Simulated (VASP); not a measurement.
Run report: W, workfunction calculation (part 1 of 2)

- system: W (slab, 11 atoms in the cell)
- method: Kohn-Sham DFT of a periodic cell, PBE, VASP PAW PBE potentials, recommended, no spin polarisation (VASP 6.6.1)

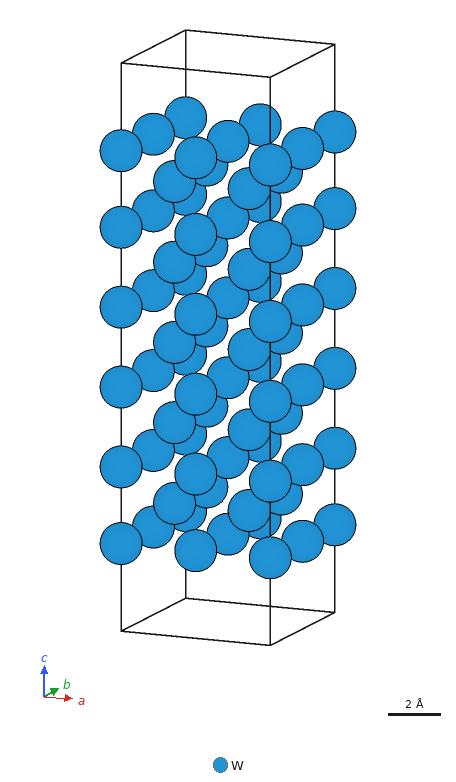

**Figure 1.** The structure (spheres-only view of the 2 × 2 repeat of the cell, with the vacuum cut short, seen slightly off an axis). An atom can appear more than once, as a periodic image.

## INCAR
```
PREC     = Accurate       # precision mode
ENCUT    = 520            # plane-wave cutoff, eV
EDIFF    = 1E-6           # SCF threshold, eV
ISMEAR   = 1              # smearing method
SIGMA    = 0.1            # smearing width, eV
LREAL    = F              # projectors in reciprocal space
LASPH    = T              # aspherical terms in the spheres
NELM     = 80             # most SCF steps
ALGO     = Fast           # electronic algorithm
ISIF     = 2              # what is computed and relaxed
LWAVE    = F              # write WAVECAR
LCHARG   = T              # write CHGCAR
GGA      = PE             # functional
LVHAR    = T            
LVACPOTAV= T            
KPAR     = 4
```

## KPOINTS
```
regular mesh
0
Gamma
  14 14 1
```

## POSCAR
```
W                                       
1.0
    3.1650000000      0.0000000000      0.0000000000
    0.0000000000      3.1650000000      0.0000000000
    0.0000000000      0.0000000000     29.8250000000
  W             
    11
Direct
     0.0000000000000000    0.0000000000000000    0.2370414427049317
     0.5000000000000000    0.5000000000000000    0.2845591277481688
     0.0000000000000000    0.0000000000000000    0.3396041223604634
     0.5000000000000000    0.5000000000000000    0.3926187394195175
     0.0000000000000000    1.0000000000000000    0.4465094315392195
     0.5000000000000000    0.5000000000000000    0.5000000000000000
     0.0000000000000000    0.0000000000000000    0.5534905684607807
     0.5000000000000000    0.5000000000000000    0.6073812605804825
     0.0000000000000000    0.0000000000000000    0.6603958776395366
     0.5000000000000000    0.5000000000000000    0.7154408722518311
     0.0000000000000000    0.0000000000000000    0.7629585572950683
```

Launched with:
```bash
cat potpaw_PBE.64/W_sv/POTCAR > POTCAR
mpirun -np 4 vasp_std > vasp.out
```

## OSZICAR
```
N       E                     dE             d eps       ncg     rms          rms(c)
DAV:   1     0.221571889946E+04    0.22157E+04   -0.94895E+04  7216   0.180E+03
DAV:   2    -0.770978656759E+01   -0.22234E+04   -0.21745E+04  7120   0.590E+02
DAV:   3    -0.139004431738E+03   -0.13129E+03   -0.12573E+03  7912   0.140E+02
DAV:   4    -0.145718051376E+03   -0.67136E+01   -0.65187E+01  8400   0.277E+01
DAV:   5    -0.146036551389E+03   -0.31850E+00   -0.31590E+00  9144   0.560E+00    0.661E+01
RMM:   6    -0.157126196826E+03   -0.11090E+02   -0.63353E+01  9163   0.158E+01    0.281E+01
RMM:   7    -0.409294701778E+03   -0.25217E+03   -0.38030E+02 10015   0.364E+01    0.366E+01
RMM:   8    -0.164263128144E+03    0.24503E+03   -0.52255E+01  9248   0.152E+01    0.213E+01
RMM:   9    -0.140039454972E+03    0.24224E+02   -0.23740E+01  9356   0.915E+00    0.103E+01
RMM:  10    -0.138405280204E+03    0.16342E+01   -0.39344E+00  9368   0.444E+00    0.585E+00
RMM:  11    -0.138328569123E+03    0.76711E-01   -0.98084E-01  9937   0.174E+00    0.511E+00
RMM:  12    -0.138282259434E+03    0.46310E-01   -0.16654E-01 10041   0.742E-01    0.502E+00
RMM:  13    -0.138305305122E+03   -0.23046E-01   -0.71070E-01  9857   0.161E+00    0.565E+00
RMM:  14    -0.138294417628E+03    0.10887E-01   -0.19468E-01  9559   0.122E+00    0.560E+00
RMM:  15    -0.137634620082E+03    0.65980E+00   -0.49570E-01 10096   0.158E+00    0.361E+00
RMM:  16    -0.137488977307E+03    0.14564E+00   -0.37488E-01  9898   0.117E+00    0.224E+00
RMM:  17    -0.137452089237E+03    0.36888E-01   -0.29989E-01  9884   0.951E-01    0.896E-01
RMM:  18    -0.137465452608E+03   -0.13363E-01   -0.11559E-01  9807   0.621E-01    0.796E-01
RMM:  19    -0.137463095774E+03    0.23568E-02   -0.20025E-02  9090   0.387E-01    0.632E-01
RMM:  20    -0.137453038787E+03    0.10057E-01   -0.73801E-03  9631   0.202E-01    0.565E-01
RMM:  21    -0.137449848766E+03    0.31900E-02   -0.13419E-03  9060   0.102E-01    0.474E-01
RMM:  22    -0.137444728831E+03    0.51199E-02   -0.65875E-03  9801   0.157E-01    0.218E-01
RMM:  23    -0.137443335711E+03    0.13931E-02   -0.19023E-03  9732   0.749E-02    0.115E-01
RMM:  24    -0.137443184998E+03    0.15071E-03   -0.51233E-04  9771   0.426E-02    0.692E-02
RMM:  25    -0.137443084932E+03    0.10007E-03   -0.48904E-04  9669   0.382E-02    0.189E-02
RMM:  26    -0.137443103472E+03   -0.18540E-04   -0.15338E-04  9452   0.214E-02    0.132E-02
RMM:  27    -0.137443135376E+03   -0.31904E-04   -0.65433E-05  8213   0.139E-02    0.203E-02
RMM:  28    -0.137443145771E+03   -0.10394E-04   -0.17129E-05  7488   0.106E-02    0.880E-03
RMM:  29    -0.137443159388E+03   -0.13617E-04   -0.54598E-06  6156   0.447E-03    0.119E-02
RMM:  30    -0.137443181522E+03   -0.22134E-04   -0.28932E-06  5500   0.314E-03    0.112E-02
RMM:  31    -0.137443187763E+03   -0.62410E-05   -0.75634E-06  7142   0.476E-03    0.277E-03
RMM:  32    -0.137443189971E+03   -0.22077E-05   -0.65823E-07  3772   0.158E-03    0.226E-03
RMM:  33    -0.137443191404E+03   -0.14326E-05   -0.70525E-07  4439   0.169E-03    0.119E-03
RMM:  34    -0.137443191922E+03   -0.51804E-06   -0.59952E-07  3926   0.156E-03
   1 F= -.13744319E+03 E0= -.13744322E+03  d E =0.741615E-04
```

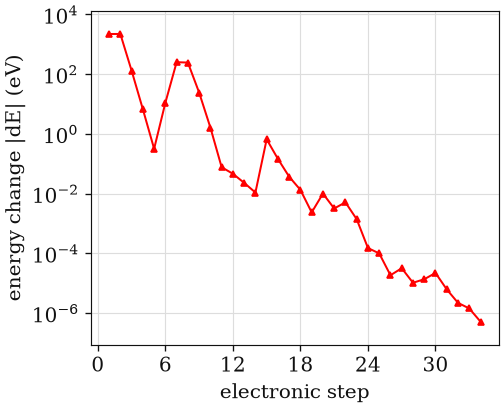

**Figure 2.** Convergence of the self-consistent field: energy change |dE| against the electronic step. It takes 34 electronic steps. The density is held fixed in the first few steps, and dE rises again when its update begins.

## Parts of OUTCAR
```
PREC = Accurate
   ENCUT = 520
   EDIFF = 1E-6
   ISMEAR = 1
   LREAL = F
   LASPH = T
   NELM = 80
   ISIF = 2
   GGA = PE

 ion  position               nearest neighbor table
   1  0.000  0.000  0.237-   2 2.65   2 2.65   2 2.65   2 2.65   3 3.06
   2  0.500  0.500  0.285-   1 2.65   1 2.65   1 2.65   1 2.65   3 2.78   3 2.78   3 2.78   3 2.78
                             4 3.22
   3  0.000  0.000  0.340-   4 2.74   4 2.74   4 2.74   4 2.74   2 2.78   2 2.78   2 2.78   2 2.78
                             1 3.06   5 3.19
   4  0.500  0.500  0.393-   3 2.74   3 2.74   3 2.74   3 2.74   5 2.76   5 2.76   5 2.76   5 2.76
                             6 3.20   2 3.22
   5  0.000  0.000  0.447-   6 2.75   6 2.75   6 2.75   6 2.75   4 2.76   4 2.76   4 2.76   4 2.76
                             3 3.19   7 3.19
   6  0.500  0.500  0.500-   5 2.75   7 2.75   5 2.75   7 2.75   5 2.75   7 2.75   5 2.75   7 2.75
                             4 3.20   8 3.20
   7  0.000  0.000  0.553-   6 2.75   6 2.75   6 2.75   6 2.75   8 2.76   8 2.76   8 2.76   8 2.76
                             9 3.19   5 3.19
   8  0.500  0.500  0.607-   9 2.74   9 2.74   9 2.74   9 2.74   7 2.76   7 2.76   7 2.76   7 2.76
                             6 3.20  10 3.22
   9  0.000  0.000  0.660-   8 2.74   8 2.74   8 2.74   8 2.74  10 2.78  10 2.78  10 2.78  10 2.78
                            11 3.06   7 3.19
  10  0.500  0.500  0.715-  11 2.65  11 2.65  11 2.65  11 2.65   9 2.78   9 2.78   9 2.78   9 2.78
                             8 3.22
  11  0.000  0.000  0.763-  10 2.65  10 2.65  10 2.65  10 2.65   9 3.06

  LATTYP: Found a simple tetragonal cell.
 ALAT       =     3.1650000000
 C/A-ratio  =     9.4233807267

  Lattice vectors:

 A1 = (   3.1650000000,   0.0000000000,   0.0000000000)
 A2 = (   0.0000000000,   3.1650000000,   0.0000000000)
 A3 = (   0.0000000000,   0.0000000000,  29.8250000000)

Analysis of symmetry for initial positions (statically):
=====================================================================
 Subroutine PRICEL returns:
 Original cell was already a primitive cell.

 Routine SETGRP: Setting up the symmetry group for a
 simple tetragonal supercell.

 Subroutine GETGRP returns: Found 16 space group operations
 (whereof 16 operations were pure point group operations)
 out of a pool of 16 trial point group operations.

The static configuration has the point symmetry D_4h.

Analysis of symmetry for dynamics (positions and initial velocities):
=====================================================================
 Subroutine PRICEL returns:
 Original cell was already a primitive cell.

 Routine SETGRP: Setting up the symmetry group for a
 simple tetragonal supercell.

 Subroutine GETGRP returns: Found 16 space group operations
 (whereof 16 operations were pure point group operations)
 out of a pool of 16 trial point group operations.

The dynamic configuration has the point symmetry D_4h.

 Subroutine INISYM returns: Found 16 space group operations
 (whereof 16 operations are pure point group operations),
 and found     1 'primitive' translations

----------------------------------------------------------------------------------------

                                     Primitive cell

  volume of cell :     298.7637

  direct lattice vectors                    reciprocal lattice vectors
     3.165000000  0.000000000  0.000000000     0.315955766  0.000000000  0.000000000
     0.000000000  3.165000000  0.000000000     0.000000000  0.315955766  0.000000000
     0.000000000  0.000000000 29.825000000     0.000000000  0.000000000  0.033528919

  length of vectors
     3.165000000  3.165000000 29.825000000     0.315955766  0.315955766  0.033528919

  position of ions in fractional coordinates (direct lattice)
     0.000000000  0.000000000  0.237041443
     0.500000000  0.500000000  0.284559128
     0.000000000  0.000000000  0.339604122
     0.500000000  0.500000000  0.392618739
     0.000000000  0.000000000  0.446509432
     0.500000000  0.500000000  0.500000000
     0.000000000  0.000000000  0.553490568
     0.500000000  0.500000000  0.607381261
     0.000000000  0.000000000  0.660395878
     0.500000000  0.500000000  0.715440872
     0.000000000  0.000000000  0.762958557

  ion indices of the primitive-cell ions
   primitive index   ion index
                 1           1
                 2           2
                 3           3
                 4           4
                 5           5
                 6           6
                 7           7
                 8           8
                 9           9
                10          10
                11          11

----------------------------------------------------------------------------------------

 KPOINTS: regular mesh

Automatic generation of k-mesh.
 Grid dimensions read from file:
 generate k-points for:   14   14    1

 Generating k-lattice:

  Cartesian coordinates                     Fractional coordinates (reciprocal lattice)
     0.022568269  0.000000000  0.000000000     0.071428571  0.000000000  0.000000000
     0.000000000  0.022568269  0.000000000     0.000000000  0.071428571  0.000000000
     0.000000000  0.000000000  0.033528919     0.000000000  0.000000000  1.000000000

  Length of vectors
     0.022568269  0.022568269  0.033528919

  Shift w.r.t. Gamma in fractional coordinates (k-lattice)
     0.000000000  0.000000000  0.000000000

 Subroutine IBZKPT returns following result:
 ===========================================

 Found     36 irreducible k-points:

 Following reciprocal coordinates:
            Coordinates               Weight
  0.000000  0.000000  0.000000      1.000000
  0.071429  0.000000  0.000000      4.000000
  0.142857  0.000000  0.000000      4.000000
  0.214286  0.000000  0.000000      4.000000
  0.285714  0.000000  0.000000      4.000000
  0.357143  0.000000  0.000000      4.000000
  0.428571  0.000000  0.000000      4.000000
  0.500000  0.000000  0.000000      2.000000
  0.071429  0.071429  0.000000      4.000000
  0.142857  0.071429  0.000000      8.000000
  0.214286  0.071429  0.000000      8.000000
  0.285714  0.071429  0.000000      8.000000
  0.357143  0.071429  0.000000      8.000000
  0.428571  0.071429  0.000000      8.000000
  0.500000  0.071429  0.000000      4.000000
  0.142857  0.142857  0.000000      4.000000
  0.214286  0.142857  0.000000      8.000000
  0.285714  0.142857  0.000000      8.000000
  0.357143  0.142857  0.000000      8.000000
  0.428571  0.142857  0.000000      8.000000
  0.500000  0.142857  0.000000      4.000000
  0.214286  0.214286  0.000000      4.000000
  0.285714  0.214286  0.000000      8.000000
  0.357143  0.214286  0.000000      8.000000
 [... further k-points ...]
   k-points           NKPTS =     36   k-points in BZ     NKDIM =     36   number of bands    NBANDS=     92
   number of dos      NEDOS =    301   number of ions     NIONS =     11
   total plane-waves  NPLWV = 129024
   dimension x,y,z NGX =    24 NGY =   24 NGZ =  224
   dimension x,y,z NGXF=    48 NGYF=   48 NGZF=  448
   ions per type =              11
   NGX,Y,Z   is equivalent  to a cutoff of  12.61, 12.61, 12.49 a.u.
   NGXF,Y,Z  is equivalent  to a cutoff of  25.21, 25.21, 24.97 a.u.
 SYSTEM =  unknown system
   PREC   = accura    normal or accurate (medium, high low for compatibility)
   ISTART =      0    job   : 0-new  1-cont  2-samecut
   ICHARG =      2    charge: 1-file 2-atom 10-const
   ISPIN  =      1    spin polarized calculation?
   LNONCOLLINEAR =      F non collinear calculations
   LSORBIT =      F    spin-orbit coupling
   LASPH  =      T    aspherical Exc in radial PAW
   ENCUT  =  520.0 eV  38.22 Ry    6.18 a.u.   5.88  5.88 55.45*2*pi/ulx,y,z
   NELM   =     80;   NELMIN=  2; NELMDL= -5     # of ELM steps
   EDIFF  = 0.1E-05   stopping-criterion for ELM
   LREAL  =      F    real-space projection
   EDIFFG = 0.1E-04   stopping-criterion for IOM
   NSW    =      0    number of steps for IOM
   IBRION =     -1    ionic relax: 0-MD 1-quasi-New 2-CG
   NFREE  =      0    steps in history (QN), initial steepest desc. (CG)
   ISIF   =      2    stress and relaxation
   ISYM   =      2    0-nonsym 1-usesym 2-fastsym
   POTIM  = 0.5000    time-step for ionic-motion
   TEBEG  =    0.0;   TEEND  =   0.0 temperature during run
   PSTRESS=    0.0 pullay stress
   NELECT =     154.0000    total number of electrons
   NUPDOWN=      -1.0000    fix difference up-down
   EMIN   =  10.00;   EMAX   =-10.00  energy-range for DOS
   EFERMI =   0.00;   METHOD = LEGACY
   ISMEAR =     1;   SIGMA  =   0.10  broadening in eV -4-tet -1-fermi 0-gaus
   EFERMI_NEDOS =   21; number of points for ismear=-14 and -15
   IALGO  =     68    algorithm
   IMIX   =      4    mixing-type and parameters
     AMIX     =   0.40;   BMIX     =  1.00
     AMIX_MAG =   1.60;   BMIX_MAG =  1.00
  volume/ion in A,a.u.               =      27.16       183.29
  Fermi-wavevector in a.u.,A,eV,Ry     =   1.312620  2.480493 23.442457  1.722972
  Thomas-Fermi vector in A             =   2.443000
   LORBIT       =      0    0 simple, 1 ext, 2 COOP (PROOUT), +10 PAW based schemes
   GGA     = PE    functional components
   LHFCALC =     F    Hartree Fock is set to
   AEXX    =    0.0000 exact exchange contribution
   IVDW    =     0    specifies the selected vdW correction
   LEPSILON=     F    determine dielectric tensor
   LRPA    =     F    only Hartree local field effects (RPA)
 non-spin polarized calculation
 RMM-DIIS sequential band-by-band and
 Methfessel and Paxton  Order N= 1 SIGMA  =   0.10
  energy-cutoff  :      520.00
  volume of cell :      298.76
 maximum number of plane-waves:      8126
 NGX is ok and might be reduce to    24
   NGX = 11   NGY = 11   NGZ =111

 number of electron     153.9999988 magnetization

 Free energy of the ion-electron system (eV)
  ---------------------------------------------------
  ext. energy  EPLUGINS =         0.00000000
  ---------------------------------------------------
  free energy    TOTEN  =      -137.44319192 eV

  energy without entropy =     -137.44326608  energy(sigma->0) =     -137.44321664

 E-fermi :   4.9652     XC(G=0):  -8.7551     alpha+bet :-10.6356

 val. band max:        4.9606610231   @ k =   0.2857   0.2857   0.0000
 cond. band min:       4.9653002422   @ k =   0.4286   0.1429   0.0000
 fundamental gap:      0.0046392191
 Fermi energy:         4.9652284441

 k-point     1 :       0.0000    0.0000    0.0000
  band No.  band energies     occupation
      1     -69.1712      2.00000
      2     -69.1285      2.00000
      3     -69.0725      2.00000
      4     -69.0658      2.00000
      5     -68.9869      2.00000
      6     -68.9114      2.00000
      7     -68.9087      2.00000
      8     -68.8706      2.00000
      9     -68.8704      2.00000
     10     -68.6949      2.00000
     11     -68.6949      2.00000
     12     -33.6365      2.00000
     13     -33.5792      2.00000
     14     -33.5764      2.00000
     15     -33.5764      2.00000
     16     -33.5269      2.00000
     17     -33.4831      2.00000
     18     -33.4831      2.00000
     19     -33.4655      2.00000
     20     -33.4071      2.00000
     21     -33.4071      2.00000
     22     -33.3434      2.00000
     23     -33.3153      2.00000
     24     -33.3153      2.00000
     25     -33.3116      2.00000
     26     -33.1952      2.00000
     27     -33.1816      2.00000
     28     -33.1816      2.00000
     29     -33.1095      2.00000
     30     -33.1095      2.00000
     31     -33.0086      2.00000
     32     -32.9491      2.00000
     33     -32.9491      2.00000
     34     -32.8671      2.00000
     35     -32.8107      2.00000
     36     -32.8107      2.00000
     37     -32.7551      2.00000
     38     -32.7551      2.00000
     39     -32.7078      2.00000
     40     -32.6867      2.00000
     41     -32.5350      2.00000
     42     -32.5350      2.00000
     43     -32.5348      2.00000
     44     -32.5348      2.00000
     45      -4.3550      2.00000
     46      -3.8341      2.00000
     47      -3.0775      2.00000
     48      -2.0926      2.00000
     49      -1.0267      2.00000
     50      -0.6149      2.00000
     51      -0.5681      2.00000
     52      -0.3725      2.00000
     53      -0.2039      2.00000
     54      -0.0140      2.00000
     55      -0.0006      2.00000
     56       0.2772      2.00000
     57       0.5943      2.00000
     58       0.8197      2.00000
     59       0.8604      2.00000
     60       1.3773      2.00000
     61       2.3806      2.00000
     62       3.5975      2.00000
     63       3.7675      2.00000
     64       3.7675      2.00000
     65       3.8146      2.00000
     66       3.8146      2.00000
     67       3.9191      2.00000
     68       3.9191      2.00000
     69       3.9823      2.00000
     70       4.1407      2.00000
     71       4.1407      2.00000
     72       4.1724      2.00000
     73       4.4717      2.00000
     74       4.4945      2.00000
     75       4.4945      2.00000
     76       4.7390      2.00627
     77       4.7397      2.00645
     78       4.7484      2.00894
     79       4.8816      1.99759
     80       4.8816      1.99758
     81       4.9832      0.70093
     82       5.4800     -0.00000
     83       5.4800     -0.00000
     84       5.6599     -0.00000
     85       5.7964     -0.00000
     86       6.3419     -0.00000
     87       6.3419     -0.00000
     88       6.5293     -0.00000
     89       6.6316     -0.00000
```

Timing: the VASP run behind this took 8 min (wall time) on 4 MPI ranks of Intel Xeon Platinum 8488C (Sapphire Rapids). The host was shared, so the time is rough.
